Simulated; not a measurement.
Geometry relaxation, with input and output: Cs4Gd4S7Cl (part 1 of 3)

System: Cs4Gd4S7Cl (defect cell, 16 atoms in the cell).
Method: DFT, PBEsol, plane waves, PAW, Ueff = 6 eV on Gd f, spin-polarised.

Figures and captions count atoms from 1; the log counts them from 0 in places.

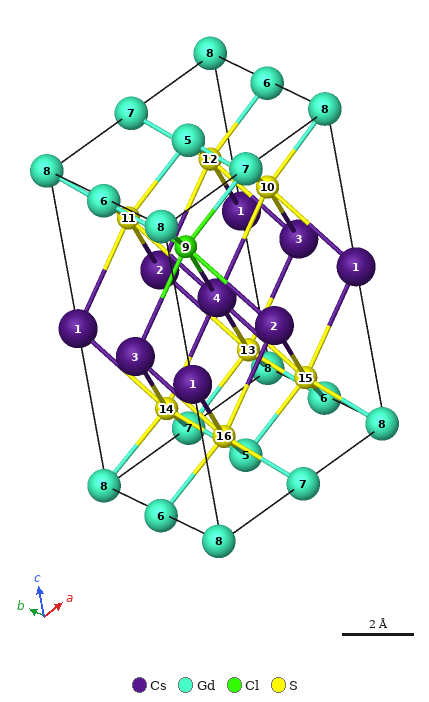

Figure 1. The structure as given in the input (ball-and-stick view of the cell of the calculation, seen slightly off an axis; atoms are numbered from 1 in the order of the input). An atom can appear more than once, as a periodic image.

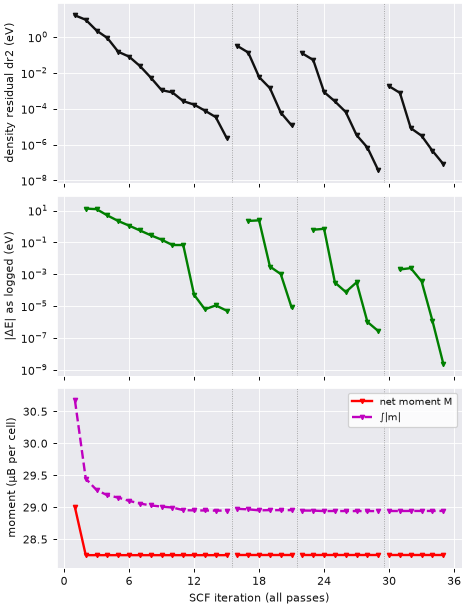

Figure 2. Convergence of the self-consistent field: density residual dr2, size of the energy change and magnetic moment against the SCF iteration. The dotted lines part the SCF passes of the relaxation: geometry steps, rejected trials and re-solves on a re-selected basis. The passes take 15, 6, 8 and 6 iterations. The net moment goes from 29.0 to 28.2 μB per cell.

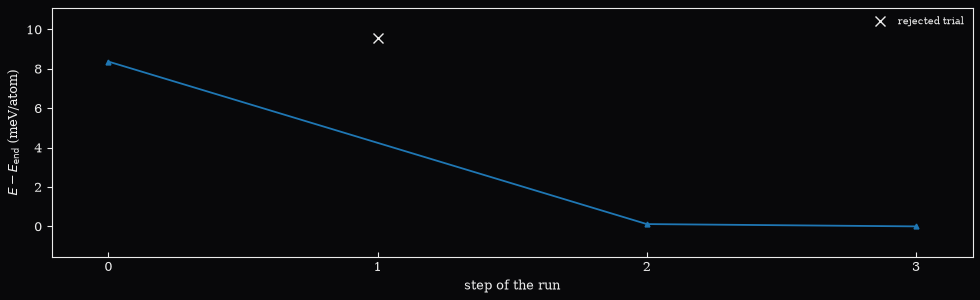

Figure 3. Progress of the relaxation, step by step (the first geometry is step 0 here and step 1 in the log).

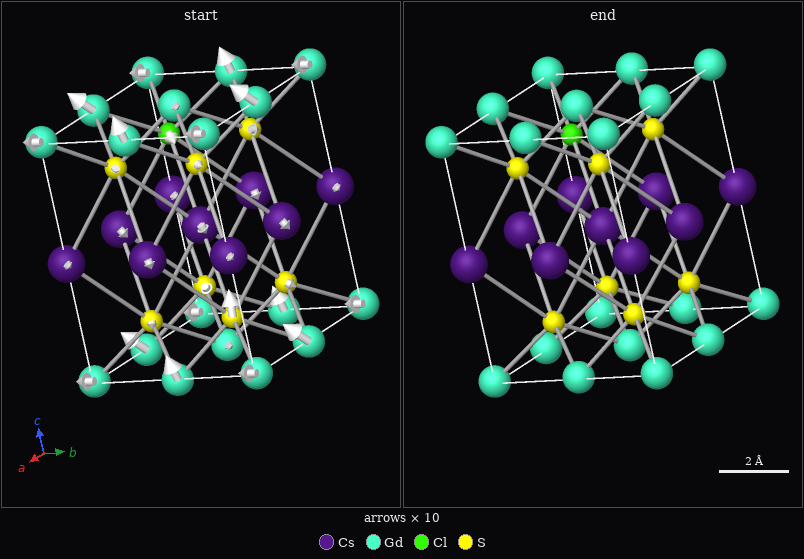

Figure 4. Before (left) and after (right) the relaxation, at one scale (ball-and-stick view of the cell of the calculation, seen slightly off an axis). The white arrows give the displacements, magnified 10 times. Over 3 geometry steps the energy falls by 8.4 meV per atom. The largest force component goes from 0.72 to 0.0026 eV/Å. The line search rejected the trial step at point 1 (counted from 0) and went back. The atom that moves furthest is Gd7 (0.10 Å). Largest moves by element: Gd 0.10 Å, S 0.08 Å, Cl 0.04 Å, Cs 0.03 Å. The cell stays as it was. Among the contacts that change: Gd7–Cl9 2.793 → 2.900 Å, Gd6–S16 2.864 → 2.772 Å, Gd8–Cl9 2.816 → 2.900 Å, Cs2–S13 3.434 → 3.358 Å. Among the angles that change: Gd7–S14–Gd8 95.4° → 99.4°, S10–Gd7–S14 179.2° → 175.6°, Cl9–Gd7–S10 95.7° → 92.1°. (Atoms are counted from 1 in the order of the input.)

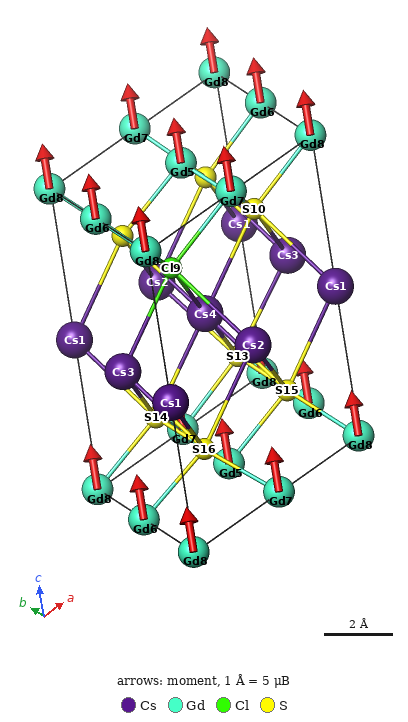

Figure 5. Magnetic moments of the sites as red arrows (ball-and-stick view of the cell of the calculation, seen slightly off an axis; atoms are numbered from 1 in the order of the input); small moments hardly show. The run is collinear, so the axis drawn is arbitrary. Site moments: Gd6, Gd7, Gd8 (7.00 μB); Gd5 (6.99 μB). They are counted near the atoms and needn't add up to the moment of the cell.

The input that produced these results follows, with the program's output.

Input file
```yaml
crystal:
  lattice:
    - [-8.1674794941, 0.0, 0.0]
    - [-4.0837397471, -7.0732447268, 0.0]
    - [-4.0837397471, -2.3577482423, 7.9368893755]
  atoms:
    - { symbol: Cs, position: [1.0, 1.0, 0.5] }
    - { symbol: Cs, position: [0.5, 1.0, 0.5] }
    - { symbol: Cs, position: [1.0, 0.5, 0.5] }
    - { symbol: Cs, position: [0.5, 0.5, 0.5] }
    - { symbol: Gd, position: [0.5, 0.5, 0.0], spin: 7.68 }
    - { symbol: Gd, position: [-0.0095852726, 0.5147200102, -0.0042127442], spin: 7.68 }
    - { symbol: Gd, position: [0.5014108781, 0.0018247868, -0.0033589389], spin: 7.68 }
    - { symbol: Gd, position: [0.9878650837, 1.0026543757, 0.0053349186], spin: 7.68 }
    - { symbol: Cl, position: [0.2261786299, 0.2270803122, 0.8127041738] }
    - { symbol: S, position: [0.728460151, 0.228460151, 0.814619547] }
    - { symbol: S, position: [0.228460151, 0.728460151, 0.814619547] }
    - { symbol: S, position: [0.728460151, 0.728460151, 0.814619547] }
    - { symbol: S, position: [0.771539849, 0.771539849, 0.185380453] }
    - { symbol: S, position: [0.271539849, 0.771539849, 0.185380453] }
    - { symbol: S, position: [0.771539849, 0.271539849, 0.185380453] }
    - { symbol: S, position: [0.271539849, 0.271539849, 0.185380453] }
  host:
    lattice:
      - [2.0418698735, 1.1788741211, 7.9368893755]
      - [-2.0418698735, 1.1788741211, 7.9368893755]
      - [0.0, -2.3577482423, 7.9368893755]
    atoms:
      - { symbol: Cs, position: [0.5, 0.5, 0.5] }
      - { symbol: Gd, position: [0.0, 0.0, 0.0] }
      - { symbol: S, position: [0.271539849, 0.271539849, 0.271539849] }
      - { symbol: S, position: [0.728460151, 0.728460151, 0.728460151] }
  symmetry: { detect: false }
basis:
  ecutwfc: 420
  xc_grid: 2
kpoints:
  mp_grid: { grid: [2, 2, 2], shift: [0.0, 0.0, 0.0] }
hamiltonian:
  xc: pbesol
  hubbard: { sites: [{ species: Gd, l: f, u_eff: 6.0 }] }
scf:
  occupations: { method: gaussian, width: 0.02 }
  lower_state_search: "off"
output:
  forces: true
  eigenvalues: true
magnetization:
  spin_polarized: true
relax:
  adjacent_minimum: "off"
  f_tol: 0.03
  max_steps: 40
```

Command:
```bash
dft run input.yaml --threads 8 --pin off --max-ram 14336MiB --backend cpu --events-out ev --progress --plain --runs-dir out
```

What the program printed
```
Cs: projections on atomic orbitals take those of the free atom [Kr 4d10] 5s2 5p6 6s1, of charge +0.00 (hamiltonian.pseudopotentials.projection_atoms); the dataset's partial waves leave at most 8.5e-6 of an orbital's norm unspanned inside its sphere
Gd: projections on atomic orbitals take those of the free atom [Kr 4d10] 4f7 5s2 5p6 5d1 6s2, of charge +0.00 (hamiltonian.pseudopotentials.projection_atoms); the dataset's partial waves leave at most 2.5e-4 of an orbital's norm unspanned inside its sphere
Cl: projections on atomic orbitals take those of the free atom [Ne] 3s2 3p5, of charge +0.00 (hamiltonian.pseudopotentials.projection_atoms); the dataset's partial waves leave at most 2.1e-7 of an orbital's norm unspanned inside its sphere
S: projections on atomic orbitals take those of the free atom [Ne] 3s2 3p4, of charge +0.00 (hamiltonian.pseudopotentials.projection_atoms); the dataset's partial waves leave at most 1.6e-7 of an orbital's norm unspanned inside its sphere
Engine: dft, aarch64-unknown-linux-gnu
Pseudopotentials: kind: paw
Pseudopotential: Cs, paw, valence charge 9, recommended cutoff 420 eV (normal), Cs.paw
Pseudopotential: Gd, paw, valence charge 18, recommended cutoff 420 eV (normal), Gd.paw
Pseudopotential: Cl, paw, valence charge 7, recommended cutoff 420 eV (normal), Cl.paw
Pseudopotential: S, paw, valence charge 6, recommended cutoff 420 eV (normal), S.paw
Functional definition: PBEsol
  exchange = pbesol_x
  correlation = pbesol_c
Crystal: 16 atoms, lattice volume = 458.519 Å³
Basis set: ecut = 420 eV, 9027 PW (Γ), exchange–correlation on 120×120×128 points (8 copies of the dense FFT grid, shifted against one another)
Bands: 113, of which v1, the nominal top of the filled ones, is band 79 counted from 1 (78 counted from 0)
Symmetry: 1 space group operations
k-points: 8
Non-local potential: Cs, projectors of the file, l = 0: 3, l = 1: 2, l = 2: 2, l = 3: 2
Non-local potential: Gd, projectors of the file, l = 0: 3, l = 1: 2, l = 2: 2, l = 3: 3
Non-local potential: Cl, projectors of the file, l = 0: 2, l = 1: 2, l = 2: 2
Non-local potential: S, projectors of the file, l = 0: 2, l = 1: 2, l = 2: 2
PAW form: soft (Blöchl's): semilocal exchange-correlation on the pseudo side does not see the compensation charge
PAW frozen core: Cs, regenerated for the run's functional, and the local potential with it (the file was generated under x = pbe(κ = 0.804, μ = 0.2195149727645171), c = pbe(β = 0.06672455060314922))
PAW frozen core: Gd, regenerated for the run's functional, and the local potential with it (the file was generated under x = pbe(κ = 0.804, μ = 0.2195149727645171), c = pbe(β = 0.06672455060314922))
PAW frozen core: Cl, regenerated for the run's functional, and the local potential with it (the file was generated under x = pbe(κ = 0.804, μ = 0.2195149727645171), c = pbe(β = 0.06672455060314922))
PAW frozen core: S, regenerated for the run's functional, and the local potential with it (the file was generated under x = pbe(κ = 0.804, μ = 0.2195149727645171), c = pbe(β = 0.06672455060314922))
PAW one-centre angular grid: Cs, 194 points (default); XC on 64 Gauss nodes
PAW one-centre angular grid: Gd, 590 points (default); XC on 64 Gauss nodes
PAW one-centre angular grid: Cl, 110 points (default); XC on 64 Gauss nodes
PAW one-centre angular grid: S, 110 points (default); XC on 64 Gauss nodes
Initial density: superposition of atomic densities (chi_scale 0.1, normalization cell, long waves kept (reshape's long-wave potential 0.11 eV rms))
Starting moments: Σ|m| = 30.72 μB on 4 of 16 sites
Initial wavefunctions: pseudopotential atomic-orbital guess
Functional: x = pbesol(κ = 0.804, μ = 0.12345679012345678), c = pbesol(β = 0.046)
```

The run behind this (16 atoms in its input) took 37 s on 8 threads of Arm Neoverse V2, with a peak memory of 2.6 GiB. The machine was shared with other jobs. The program was a development build.
